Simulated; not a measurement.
Run report: C$_{2}$H$_{5}$B$_{2}$N, molecular dynamics (part 1 of 5)

The run: molecular dynamics of C$_{2}$H$_{5}$B$_{2}$N. Method and program: RKS PBE0-D4/def2-mTZVP.

It belongs to a series of runs on one base structure; here: dynamics from the highest image of the converged band. Figures and captions count atoms from 1; the log counts them from 0 in places.

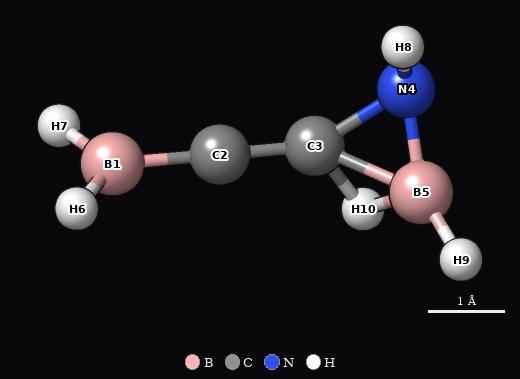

Fig. 1: The starting structure (ball-and-stick view, seen on its broad side; atoms are numbered from 1 in the order of the input). Bond lengths as drawn: B–C 1.44 to 1.61 Å, B–H 1.18 to 1.41 Å, B–N 1.39 Å, C–C 1.28 Å, C–H 1.27 Å, C–N 1.49 Å and H–N 1.02 Å.

### Input file
```yaml
crystal:
  periodic: [false, false, false]
  atoms:
    - { symbol: B, position_ang: [-0.399279, 1.675701, -1.49175] }
    - { symbol: C, position_ang: [-0.315986, 0.563361, -0.586235] }
    - { symbol: C, position_ang: [-0.314521, -0.425828, 0.223908] }
    - { symbol: "N", position_ang: [0.151321, -1.823395, 0.435531] }
    - { symbol: B, position_ang: [0.433564, -1.010874, 1.529937] }
    - { symbol: H, position_ang: [0.517886, 2.43965, -1.582076] }
    - { symbol: H, position_ang: [-1.37914, 1.827834, -2.161409] }
    - { symbol: H, position_ang: [0.896757, -2.170796, -0.164057] }
    - { symbol: H, position_ang: [1.192275, -0.764827, 2.40041] }
    - { symbol: H, position_ang: [-0.782876, -0.310815, 1.395749] }
basis:
  gaussian: { orbitals: def2-mTZVP }
hamiltonian:
  xc: pbe0
  dispersion: d4
md:
  timestep: 0.5
  n_steps: 200
  ensemble: nve
  temperature: 100.0
  initial_velocities: maxwell_boltzmann
  seed: 7541
```

Machine: 2 threads of Intel Xeon (Granite Rapids), 16 GiB of memory available, shared host.

Command:
```bash
dft run input.yaml --threads 2 --pin off --max-ram 3072MiB --backend cpu --events-out ev --progress --plain --runs-dir out
```

### Log
```
Engine: dft, x86_64-unknown-linux-gnu
Functional definition: PBE0
  parameter a = 0.25
  parameter kappa = 0.804
  parameter beta = 0.06672455060314922
  exchange = (1 - a)*pbe_x(kappa = kappa, mu = beta*pi^2/3) + a*exact_x
  correlation = pbe_c(beta = beta)
1104 factors; integrals over basis functions are off by at most 7.1e-4 eV
mean field evaluation 1: about -4980.4597 eV, gradient 5.7e1 eV
mean field evaluation 2: about -4963.3045 eV, gradient 9.1e1 eV
mean field evaluation 4: about -4988.2736 eV, gradient 1.1e1 eV
mean field evaluation 8: about -4988.6659 eV, gradient 7.3e-1 eV
mean field evaluation 16: about -4988.6674 eV, gradient 1.6e-4 eV
mean field -4988.66743700 eV, -183.3301468697 hartree, gradient 1.9e-5 eV, S^2 0.000000; 0 other end points of the search recorded, 0 dependent functions left out
the calculation of the forces begins
reference -4988.66747386 eV, -183.3301482242 hartree; 17, 17 occupied and 93, 93 virtual orbitals, 1104 factors
md step     0: t =     0.00 fs  T =   100.0 K  F+E_penalty+E_count = -4988.80657535 eV  E_kin = 0.103408 eV  conserved = -4988.70316735 eV  (30 SCF iters)
these checks for a lower state are left out or cut short: starts, cluster_reference, orbital_swaps, neighbouring_geometries, increment
1104 factors; integrals over basis functions are off by at most 7.0e-4 eV
mean field -4988.66598441 eV, -183.3300934878 hartree, gradient 1.6e-5 eV, S^2 0.000000; 0 other end points of the search recorded, 0 dependent functions left out
the calculation of the forces begins
reference -4988.66602128 eV, -183.3300948428 hartree; 17, 17 occupied and 93, 93 virtual orbitals, 1104 factors
md step     1: t =     0.50 fs  T =    98.6 K  F+E_penalty+E_count = -4988.80512386 eV  E_kin = 0.101982 eV  conserved = -4988.70314184 eV  (28 SCF iters)
[... from here on the SCF iterations and repeated set-up lines of each step are left out, up to the last step ...]
md step     2: t =     1.00 fs  T =    94.6 K  F+E_penalty+E_count = -4988.80090510 eV  E_kin = 0.097825 eV  conserved = -4988.70308032 eV  (28 SCF iters)
md step     3: t =     1.50 fs  T =    88.8 K  F+E_penalty+E_count = -4988.79487763 eV  E_kin = 0.091875 eV  conserved = -4988.70300283 eV  (28 SCF iters)
md step     4: t =     2.00 fs  T =    82.5 K  F+E_penalty+E_count = -4988.78825768 eV  E_kin = 0.085326 eV  conserved = -4988.70293147 eV  (28 SCF iters)
md step     5: t =     2.50 fs  T =    76.7 K  F+E_penalty+E_count = -4988.78217029 eV  E_kin = 0.079286 eV  conserved = -4988.70288407 eV  (28 SCF iters)
md step     6: t =     3.00 fs  T =    72.0 K  F+E_penalty+E_count = -4988.77736629 eV  E_kin = 0.074496 eV  conserved = -4988.70286999 eV  (27 SCF iters)
md step     7: t =     3.50 fs  T =    68.8 K  F+E_penalty+E_count = -4988.77407298 eV  E_kin = 0.071185 eV  conserved = -4988.70288844 eV  (28 SCF iters)
md step     8: t =     4.00 fs  T =    66.8 K  F+E_penalty+E_count = -4988.77200553 eV  E_kin = 0.069076 eV  conserved = -4988.70292949 eV  (27 SCF iters)
md step     9: t =     4.50 fs  T =    65.3 K  F+E_penalty+E_count = -4988.77052402 eV  E_kin = 0.067547 eV  conserved = -4988.70297734 eV  (27 SCF iters)
md step    10: t =     5.00 fs  T =    63.7 K  F+E_penalty+E_count = -4988.76888284 eV  E_kin = 0.065867 eV  conserved = -4988.70301548 eV  (27 SCF iters)
md step    11: t =     5.50 fs  T =    61.4 K  F+E_penalty+E_count = -4988.76648967 eV  E_kin = 0.063457 eV  conserved = -4988.70303232 eV  (26 SCF iters)
md step    12: t =     6.00 fs  T =    58.1 K  F+E_penalty+E_count = -4988.76308617 eV  E_kin = 0.060061 eV  conserved = -4988.70302508 eV  (27 SCF iters)
md step    13: t =     6.50 fs  T =    54.0 K  F+E_penalty+E_count = -4988.75879182 eV  E_kin = 0.055792 eV  conserved = -4988.70299962 eV  (26 SCF iters)
md step    14: t =     7.00 fs  T =    49.4 K  F+E_penalty+E_count = -4988.75401368 eV  E_kin = 0.051047 eV  conserved = -4988.70296628 eV  (27 SCF iters)
md step    15: t =     7.50 fs  T =    44.8 K  F+E_penalty+E_count = -4988.74928567 eV  E_kin = 0.046351 eV  conserved = -4988.70293431 eV  (26 SCF iters)
md step    16: t =     8.00 fs  T =    40.8 K  F+E_penalty+E_count = -4988.74512282 eV  E_kin = 0.042214 eV  conserved = -4988.70290849 eV  (26 SCF iters)
md step    17: t =     8.50 fs  T =    37.8 K  F+E_penalty+E_count = -4988.74194156 eV  E_kin = 0.039052 eV  conserved = -4988.70288991 eV  (26 SCF iters)
md step    18: t =     9.00 fs  T =    35.9 K  F+E_penalty+E_count = -4988.74003808 eV  E_kin = 0.037159 eV  conserved = -4988.70287888 eV  (26 SCF iters)
md step    19: t =     9.50 fs  T =    35.5 K  F+E_penalty+E_count = -4988.73958197 eV  E_kin = 0.036705 eV  conserved = -4988.70287700 eV  (27 SCF iters)
md step    20: t =    10.00 fs  T =    36.5 K  F+E_penalty+E_count = -4988.74059488 eV  E_kin = 0.037709 eV  conserved = -4988.70288634 eV  (27 SCF iters)
md step    21: t =    10.50 fs  T =    38.7 K  F+E_penalty+E_count = -4988.74292161 eV  E_kin = 0.040014 eV  conserved = -4988.70290751 eV  (26 SCF iters)
md step    22: t =    11.00 fs  T =    41.9 K  F+E_penalty+E_count = -4988.74622222 eV  E_kin = 0.043284 eV  conserved = -4988.70293821 eV  (31 SCF iters)
md step    23: t =    11.50 fs  T =    45.5 K  F+E_penalty+E_count = -4988.75000654 eV  E_kin = 0.047033 eV  conserved = -4988.70297352 eV  (27 SCF iters)
md step    24: t =    12.00 fs  T =    49.0 K  F+E_penalty+E_count = -4988.75370944 eV  E_kin = 0.050702 eV  conserved = -4988.70300724 eV  (27 SCF iters)
md step    25: t =    12.50 fs  T =    52.0 K  F+E_penalty+E_count = -4988.75678872 eV  E_kin = 0.053756 eV  conserved = -4988.70303308 eV  (27 SCF iters)
md step    26: t =    13.00 fs  T =    53.9 K  F+E_penalty+E_count = -4988.75882733 eV  E_kin = 0.055782 eV  conserved = -4988.70304536 eV  (27 SCF iters)
md step    27: t =    13.50 fs  T =    54.7 K  F+E_penalty+E_count = -4988.75962696 eV  E_kin = 0.056587 eV  conserved = -4988.70303967 eV  (27 SCF iters)
md step    28: t =    14.00 fs  T =    54.4 K  F+E_penalty+E_count = -4988.75927987 eV  E_kin = 0.056266 eV  conserved = -4988.70301426 eV  (27 SCF iters)
md step    29: t =    14.50 fs  T =    53.4 K  F+E_penalty+E_count = -4988.75819463 eV  E_kin = 0.055222 eV  conserved = -4988.70297229 eV  (27 SCF iters)
md step    30: t =    15.00 fs  T =    52.3 K  F+E_penalty+E_count = -4988.75704039 eV  E_kin = 0.054117 eV  conserved = -4988.70292378 eV  (27 SCF iters)
md step    31: t =    15.50 fs  T =    51.9 K  F+E_penalty+E_count = -4988.75658353 eV  E_kin = 0.053699 eV  conserved = -4988.70288477 eV  (27 SCF iters)
md step    32: t =    16.00 fs  T =    52.8 K  F+E_penalty+E_count = -4988.75743323 eV  E_kin = 0.054561 eV  conserved = -4988.70287242 eV  (27 SCF iters)
md step    33: t =    16.50 fs  T =    55.0 K  F+E_penalty+E_count = -4988.75977572 eV  E_kin = 0.056879 eV  conserved = -4988.70289679 eV  (26 SCF iters)
md step    34: t =    17.00 fs  T =    58.3 K  F+E_penalty+E_count = -4988.76322084 eV  E_kin = 0.060266 eV  conserved = -4988.70295470 eV  (27 SCF iters)
md step    35: t =    17.50 fs  T =    61.7 K  F+E_penalty+E_count = -4988.76685805 eV  E_kin = 0.063830 eV  conserved = -4988.70302834 eV  (27 SCF iters)
md step    36: t =    18.00 fs  T =    64.3 K  F+E_penalty+E_count = -4988.76953246 eV  E_kin = 0.066440 eV  conserved = -4988.70309232 eV  (27 SCF iters)
md step    37: t =    18.50 fs  T =    64.9 K  F+E_penalty+E_count = -4988.77023885 eV  E_kin = 0.067115 eV  conserved = -4988.70312391 eV  (27 SCF iters)
md step    38: t =    19.00 fs  T =    63.2 K  F+E_penalty+E_count = -4988.76847695 eV  E_kin = 0.065365 eV  conserved = -4988.70311154 eV  (27 SCF iters)
md step    39: t =    19.50 fs  T =    59.4 K  F+E_penalty+E_count = -4988.76443342 eV  E_kin = 0.061375 eV  conserved = -4988.70305856 eV  (27 SCF iters)
md step    40: t =    20.00 fs  T =    54.1 K  F+E_penalty+E_count = -4988.75893154 eV  E_kin = 0.055950 eV  conserved = -4988.70298135 eV  (26 SCF iters)
md step    41: t =    20.50 fs  T =    48.6 K  F+E_penalty+E_count = -4988.75317584 eV  E_kin = 0.050272 eV  conserved = -4988.70290350 eV  (26 SCF iters)
md step    42: t =    21.00 fs  T =    44.0 K  F+E_penalty+E_count = -4988.74838215 eV  E_kin = 0.045534 eV  conserved = -4988.70284840 eV  (27 SCF iters)
md step    43: t =    21.50 fs  T =    41.2 K  F+E_penalty+E_count = -4988.74541204 eV  E_kin = 0.042580 eV  conserved = -4988.70283171 eV  (27 SCF iters)
md step    44: t =    22.00 fs  T =    40.3 K  F+E_penalty+E_count = -4988.74452799 eV  E_kin = 0.041672 eV  conserved = -4988.70285645 eV  (27 SCF iters)
md step    45: t =    22.50 fs  T =    41.0 K  F+E_penalty+E_count = -4988.74534705 eV  E_kin = 0.042435 eV  conserved = -4988.70291191 eV  (27 SCF iters)
md step    46: t =    23.00 fs  T =    42.6 K  F+E_penalty+E_count = -4988.74700849 eV  E_kin = 0.044031 eV  conserved = -4988.70297733 eV  (31 SCF iters)
md step    47: t =    23.50 fs  T =    44.0 K  F+E_penalty+E_count = -4988.74849685 eV  E_kin = 0.045467 eV  conserved = -4988.70302936 eV  (27 SCF iters)
md step    48: t =    24.00 fs  T =    44.4 K  F+E_penalty+E_count = -4988.74900403 eV  E_kin = 0.045953 eV  conserved = -4988.70305077 eV  (26 SCF iters)
md step    49: t =    24.50 fs  T =    43.7 K  F+E_penalty+E_count = -4988.74819542 eV  E_kin = 0.045158 eV  conserved = -4988.70303701 eV  (28 SCF iters)
md step    50: t =    25.00 fs  T =    41.9 K  F+E_penalty+E_count = -4988.74628035 eV  E_kin = 0.043283 eV  conserved = -4988.70299745 eV  (28 SCF iters)
md step    51: t =    25.50 fs  T =    39.6 K  F+E_penalty+E_count = -4988.74386915 eV  E_kin = 0.040919 eV  conserved = -4988.70295012 eV  (26 SCF iters)
md step    52: t =    26.00 fs  T =    37.5 K  F+E_penalty+E_count = -4988.74169659 eV  E_kin = 0.038784 eV  conserved = -4988.70291274 eV  (26 SCF iters)
md step    53: t =    26.50 fs  T =    36.2 K  F+E_penalty+E_count = -4988.74034918 eV  E_kin = 0.037455 eV  conserved = -4988.70289461 eV  (27 SCF iters)
md step    54: t =    27.00 fs  T =    36.0 K  F+E_penalty+E_count = -4988.74011804 eV  E_kin = 0.037224 eV  conserved = -4988.70289453 eV  (26 SCF iters)
md step    55: t =    27.50 fs  T =    36.9 K  F+E_penalty+E_count = -4988.74101303 eV  E_kin = 0.038109 eV  conserved = -4988.70290440 eV  (27 SCF iters)
md step    56: t =    28.00 fs  T =    38.6 K  F+E_penalty+E_count = -4988.74288293 eV  E_kin = 0.039967 eV  conserved = -4988.70291587 eV  (27 SCF iters)
md step    57: t =    28.50 fs  T =    41.2 K  F+E_penalty+E_count = -4988.74554420 eV  E_kin = 0.042619 eV  conserved = -4988.70292494 eV  (27 SCF iters)
md step    58: t =    29.00 fs  T =    44.4 K  F+E_penalty+E_count = -4988.74884715 eV  E_kin = 0.045915 eV  conserved = -4988.70293246 eV  (27 SCF iters)
md step    59: t =    29.50 fs  T =    48.1 K  F+E_penalty+E_count = -4988.75266814 eV  E_kin = 0.049727 eV  conserved = -4988.70294146 eV  (27 SCF iters)
md step    60: t =    30.00 fs  T =    52.1 K  F+E_penalty+E_count = -4988.75686547 eV  E_kin = 0.053912 eV  conserved = -4988.70295394 eV  (27 SCF iters)
md step    61: t =    30.50 fs  T =    56.4 K  F+E_penalty+E_count = -4988.76124822 eV  E_kin = 0.058279 eV  conserved = -4988.70296887 eV  (27 SCF iters)
md step    62: t =    31.00 fs  T =    60.5 K  F+E_penalty+E_count = -4988.76559099 eV  E_kin = 0.062609 eV  conserved = -4988.70298210 eV  (28 SCF iters)
md step    63: t =    31.50 fs  T =    64.5 K  F+E_penalty+E_count = -4988.76969665 eV  E_kin = 0.066709 eV  conserved = -4988.70298788 eV  (28 SCF iters)
md step    64: t =    32.00 fs  T =    68.2 K  F+E_penalty+E_count = -4988.77348398 eV  E_kin = 0.070503 eV  conserved = -4988.70298137 eV  (28 SCF iters)
md step    65: t =    32.50 fs  T =    71.7 K  F+E_penalty+E_count = -4988.77706301 eV  E_kin = 0.074102 eV  conserved = -4988.70296077 eV  (28 SCF iters)
md step    66: t =    33.00 fs  T =    75.3 K  F+E_penalty+E_count = -4988.78076266 eV  E_kin = 0.077834 eV  conserved = -4988.70292891 eV  (28 SCF iters)
md step    67: t =    33.50 fs  T =    79.5 K  F+E_penalty+E_count = -4988.78508575 eV  E_kin = 0.082192 eV  conserved = -4988.70289363 eV  (28 SCF iters)
md step    68: t =    34.00 fs  T =    84.8 K  F+E_penalty+E_count = -4988.79058498 eV  E_kin = 0.087719 eV  conserved = -4988.70286646 eV  (28 SCF iters)
md step    69: t =    34.50 fs  T =    91.7 K  F+E_penalty+E_count = -4988.79768162 eV  E_kin = 0.094822 eV  conserved = -4988.70285916 eV  (31 SCF iters)
md step    70: t =    35.00 fs  T =   100.2 K  F+E_penalty+E_count = -4988.80648224 eV  E_kin = 0.103604 eV  conserved = -4988.70287861 eV  (26 SCF iters)
md step    71: t =    35.50 fs  T =   110.0 K  F+E_penalty+E_count = -4988.81667469 eV  E_kin = 0.113753 eV  conserved = -4988.70292193 eV  (28 SCF iters)
md step    72: t =    36.00 fs  T =   120.5 K  F+E_penalty+E_count = -4988.82757654 eV  E_kin = 0.124601 eV  conserved = -4988.70297537 eV  (28 SCF iters)
md step    73: t =    36.50 fs  T =   130.9 K  F+E_penalty+E_count = -4988.83835016 eV  E_kin = 0.135331 eV  conserved = -4988.70301892 eV  (27 SCF iters)
md step    74: t =    37.00 fs  T =   140.5 K  F+E_penalty+E_count = -4988.84831436 eV  E_kin = 0.145280 eV  conserved = -4988.70303459 eV  (28 SCF iters)
md step    75: t =    37.50 fs  T =   149.1 K  F+E_penalty+E_count = -4988.85722563 eV  E_kin = 0.154212 eV  conserved = -4988.70301386 eV  (35 SCF iters)
md step    76: t =    38.00 fs  T =   157.1 K  F+E_penalty+E_count = -4988.86541219 eV  E_kin = 0.162451 eV  conserved = -4988.70296099 eV  (35 SCF iters)
md step    77: t =    38.50 fs  T =   165.2 K  F+E_penalty+E_count = -4988.87371101 eV  E_kin = 0.170820 eV  conserved = -4988.70289066 eV  (34 SCF iters)
md step    78: t =    39.00 fs  T =   174.5 K  F+E_penalty+E_count = -4988.88323942 eV  E_kin = 0.180417 eV  conserved = -4988.70282246 eV  (34 SCF iters)
md step    79: t =    39.50 fs  T =   186.0 K  F+E_penalty+E_count = -4988.89508710 eV  E_kin = 0.192313 eV  conserved = -4988.70277458 eV  (34 SCF iters)
md step    80: t =    40.00 fs  T =   200.4 K  F+E_penalty+E_count = -4988.91002748 eV  E_kin = 0.207268 eV  conserved = -4988.70275902 eV  (34 SCF iters)
md step    81: t =    40.50 fs  T =   218.1 K  F+E_penalty+E_count = -4988.92832954 eV  E_kin = 0.225551 eV  conserved = -4988.70277831 eV  (34 SCF iters)
md step    82: t =    41.00 fs  T =   238.8 K  F+E_penalty+E_count = -4988.94971981 eV  E_kin = 0.246895 eV  conserved = -4988.70282512 eV  (34 SCF iters, 3 dispersion substeps)
md step    83: t =    41.50 fs  T =   261.7 K  F+E_penalty+E_count = -4988.97350233 eV  E_kin = 0.270618 eV  conserved = -4988.70288440 eV  (34 SCF iters, 3 dispersion substeps)
md step    84: t =    42.00 fs  T =   286.1 K  F+E_penalty+E_count = -4988.99880347 eV  E_kin = 0.295866 eV  conserved = -4988.70293783 eV  (34 SCF iters, 3 dispersion substeps)
md step    85: t =    42.50 fs  T =   311.3 K  F+E_penalty+E_count = -4989.02486384 eV  E_kin = 0.321893 eV  conserved = -4988.70297071 eV  (34 SCF iters, 3 dispersion substeps)
md step    86: t =    43.00 fs  T =   336.8 K  F+E_penalty+E_count = -4989.05127127 eV  E_kin = 0.348293 eV  conserved = -4988.70297847 eV  (34 SCF iters, 3 dispersion substeps)
md step    87: t =    43.50 fs  T =   362.7 K  F+E_penalty+E_count = -4989.07803395 eV  E_kin = 0.375065 eV  conserved = -4988.70296927 eV  (34 SCF iters, 3 dispersion substeps)
md step    88: t =    44.00 fs  T =   389.2 K  F+E_penalty+E_count = -4989.10545192 eV  E_kin = 0.402491 eV  conserved = -4988.70296132 eV  (34 SCF iters, 3 dispersion substeps)
md step    89: t =    44.50 fs  T =   416.7 K  F+E_penalty+E_count = -4989.13383644 eV  E_kin = 0.430863 eV  conserved = -4988.70297375 eV  (30 SCF iters, 3 dispersion substeps)
md step    90: t =    45.00 fs  T =   445.0 K  F+E_penalty+E_count = -4989.16321362 eV  E_kin = 0.460197 eV  conserved = -4988.70301706 eV  (34 SCF iters, 3 dispersion substeps)
md step    91: t =    45.50 fs  T =   473.9 K  F+E_penalty+E_count = -4989.19315897 eV  E_kin = 0.490071 eV  conserved = -4988.70308790 eV  (34 SCF iters, 3 dispersion substeps)
md step    92: t =    46.00 fs  T =   502.5 K  F+E_penalty+E_count = -4989.22283924 eV  E_kin = 0.519667 eV  conserved = -4988.70317181 eV  (32 SCF iters, 3 dispersion substeps)
md step    93: t =    46.50 fs  T =   529.9 K  F+E_penalty+E_count = -4989.25122398 eV  E_kin = 0.547973 eV  conserved = -4988.70325092 eV  (33 SCF iters, 3 dispersion substeps)
md step    94: t =    47.00 fs  T =   555.1 K  F+E_penalty+E_count = -4989.27735129 eV  E_kin = 0.574040 eV  conserved = -4988.70331152 eV  (34 SCF iters, 3 dispersion substeps)
md step    95: t =    47.50 fs  T =   577.5 K  F+E_penalty+E_count = -4989.30052759 eV  E_kin = 0.597179 eV  conserved = -4988.70334898 eV  (34 SCF iters, 3 dispersion substeps)
md step    96: t =    48.00 fs  T =   596.7 K  F+E_penalty+E_count = -4989.32039176 eV  E_kin = 0.617025 eV  conserved = -4988.70336722 eV  (34 SCF iters, 3 dispersion substeps)
md step    97: t =    48.50 fs  T =   612.6 K  F+E_penalty+E_count = -4989.33684735 eV  E_kin = 0.633472 eV  conserved = -4988.70337519 eV  (34 SCF iters, 3 dispersion substeps)
md step    98: t =    49.00 fs  T =   625.2 K  F+E_penalty+E_count = -4989.34991749 eV  E_kin = 0.646535 eV  conserved = -4988.70338209 eV  (34 SCF iters, 3 dispersion substeps)
md step    99: t =    49.50 fs  T =   634.6 K  F+E_penalty+E_count = -4989.35959782 eV  E_kin = 0.656205 eV  conserved = -4988.70339322 eV  (34 SCF iters, 3 dispersion substeps)
md step   100: t =    50.00 fs  T =   640.5 K  F+E_penalty+E_count = -4989.36577267 eV  E_kin = 0.662365 eV  conserved = -4988.70340767 eV  (34 SCF iters, 3 dispersion substeps)
md step   101: t =    50.50 fs  T =   642.9 K  F+E_penalty+E_count = -4989.36823018 eV  E_kin = 0.664811 eV  conserved = -4988.70341872 eV  (34 SCF iters, 3 dispersion substeps)
md step   102: t =    51.00 fs  T =   641.5 K  F+E_penalty+E_count = -4989.36677063 eV  E_kin = 0.663354 eV  conserved = -4988.70341677 eV  (34 SCF iters, 3 dispersion substeps)
md step   103: t =    51.50 fs  T =   636.3 K  F+E_penalty+E_count = -4989.36136048 eV  E_kin = 0.657966 eV  conserved = -4988.70339422 eV  (34 SCF iters, 3 dispersion substeps)
md step   104: t =    52.00 fs  T =   627.5 K  F+E_penalty+E_count = -4989.35225613 eV  E_kin = 0.648906 eV  conserved = -4988.70335055 eV  (34 SCF iters, 3 dispersion substeps)
md step   105: t =    52.50 fs  T =   615.7 K  F+E_penalty+E_count = -4989.34002110 eV  E_kin = 0.636727 eV  conserved = -4988.70329430 eV  (34 SCF iters, 3 dispersion substeps)
md step   106: t =    53.00 fs  T =   601.7 K  F+E_penalty+E_count = -4989.32540597 eV  E_kin = 0.622166 eV  conserved = -4988.70324032 eV  (34 SCF iters, 3 dispersion substeps)
md step   107: t =    53.50 fs  T =   586.0 K  F+E_penalty+E_count = -4989.30913642 eV  E_kin = 0.605935 eV  conserved = -4988.70320189 eV  (32 SCF iters, 3 dispersion substeps)
md step   108: t =    54.00 fs  T =   569.1 K  F+E_penalty+E_count = -4989.29172597 eV  E_kin = 0.588543 eV  conserved = -4988.70318247 eV  (34 SCF iters, 3 dispersion substeps)
md step   109: t =    54.50 fs  T =   551.5 K  F+E_penalty+E_count = -4989.27343417 eV  E_kin = 0.570262 eV  conserved = -4988.70317251 eV  (34 SCF iters, 3 dispersion substeps)
md step   110: t =    55.00 fs  T =   533.1 K  F+E_penalty+E_count = -4989.25441408 eV  E_kin = 0.551259 eV  conserved = -4988.70315478 eV  (34 SCF iters, 3 dispersion substeps)
```

Cost: the PBE0-D4/def2-mTZVP dynamics run behind this (10 atoms in its input) needed 5 min of wall time on 2 threads of Intel Xeon 6975P-C (Granite Rapids). The machine was shared with other jobs. The program was a development build.
